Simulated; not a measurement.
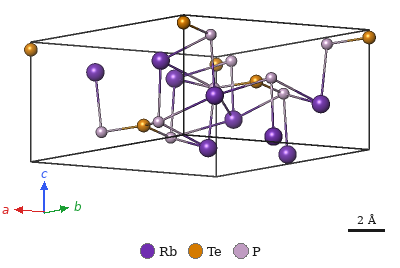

This is the input geometry for a relaxation of crystalline Rb3TeP3 (built on the Tl3SbS3-160 type type). Style: ball-and-stick. Shown: the conventional cell (3 times the calculation's cell), from a free direction. Lengths and directions refer to the drawn axes.

Theory: DFT, r2SCAN+rVV10, plane waves, PAW.

Input
```yaml
crystal:
  lattice:
    - [5.524949638, 3.1898311608, 2.2817359722]
    - [-5.524949638, 3.1898311608, 2.2817359722]
    - [0.0, -6.3796623215, 2.2817359722]
  atoms:
    - { symbol: Rb, position: [0.537205003, 0.537205003, 0.1091902256] }
    - { symbol: Rb, position: [0.537205003, 0.1091902256, 0.537205003] }
    - { symbol: Rb, position: [0.1091902256, 0.537205003, 0.537205003] }
    - { symbol: Te, position: [0.9357883205, 0.9357883205, 0.9357883205] }
    - { symbol: P, position: [0.6442457219, 1.017932373, 1.017932373] }
    - { symbol: P, position: [1.017932373, 1.017932373, 0.6442457219] }
    - { symbol: P, position: [1.017932373, 0.6442457219, 1.017932373] }
kpoints:
  mp_grid: { grid: [4, 4, 4] }
hamiltonian:
  xc: r2scan
  dispersion: rvv10
scf:
  occupations: { method: fermi_dirac, width: 0.03 }
relax:
  f_tol: 0.01
  cell: {}
  max_steps: 120
```

Run as
```bash
dft run input.yaml --threads 4 --pin off --max-ram 4608MiB --backend cpu --events-out ev --progress --plain --runs-dir out
```

### Predict the outcome.

After 3 accepted moves (4 points after the start) the energy has fallen by 1.7 meV per atom. Largest force component: 0.11 eV/Å at the start, 0.0027 eV/Å at the end. The pressure goes from 0.14 to 0.00 GPa. The SCF was repeated once at an unchanged geometry on a basis and grid sized afresh for the cell, which shifted the energy by less than 0.05 meV per atom at most. The largest moves relative to the cell, 0.055 Å, are those of Rb1, Rb2 and Rb3. Rb2 goes along [−2 2 1]. Largest moves by element: Rb 0.055 Å, Te 0.027 Å, P 0.010 Å. Cell: a = b 11.050 → 11.055 Å (0.0 %), c 6.845 → 6.902 Å (+0.8 %). Volume +0.9 %. Near-neighbour distances that change, for instance: Rb1–P5 3.403 → 3.443 Å, Rb1–P6 3.448 → 3.479 Å, Rb1–P6 (another image) 3.432 → 3.450 Å, Te4–P5 2.402 → 2.390 Å. The space group stays R3m (No. 160). The run took 60 s on 4 threads of Arm Neoverse V1, on a shared host, peak memory 1.3 GiB.

History of the run:

```tsv
step	E − E(0), meV/atom	largest force component, eV/Å	pressure, GPa	volume, Å³/atom	note
0	0.00	0.1132	0.14	34.468	
1	-1.47	0.0245	0.13	34.657	
2	-1.62	0.0117	-0.01	34.775	
3	-1.63	0.0027	0.00	34.784	
4	-1.66	0.0027	0.00	34.784	same geometry, new basis
```

Final geometry:

```
Rb Te P
1.0
     5.52731    3.19119    2.30073
    -5.52731    3.19119    2.30073
     0.00000   -6.38239    2.30073
Rb Te P
3 1 3
Direct
  0.53550 0.53550 0.11597
  0.53550 0.11597 0.53550
  0.11597 0.53550 0.53550
  0.93193 0.93193 0.93193
  0.64547 0.01757 0.01757
  0.01757 0.01757 0.64547
  0.01757 0.64547 0.01757
```

After the run, drawn alike:

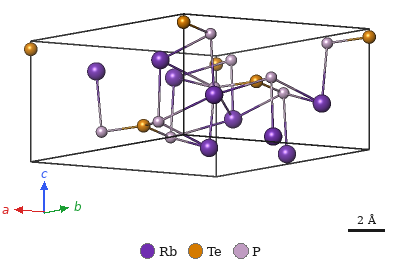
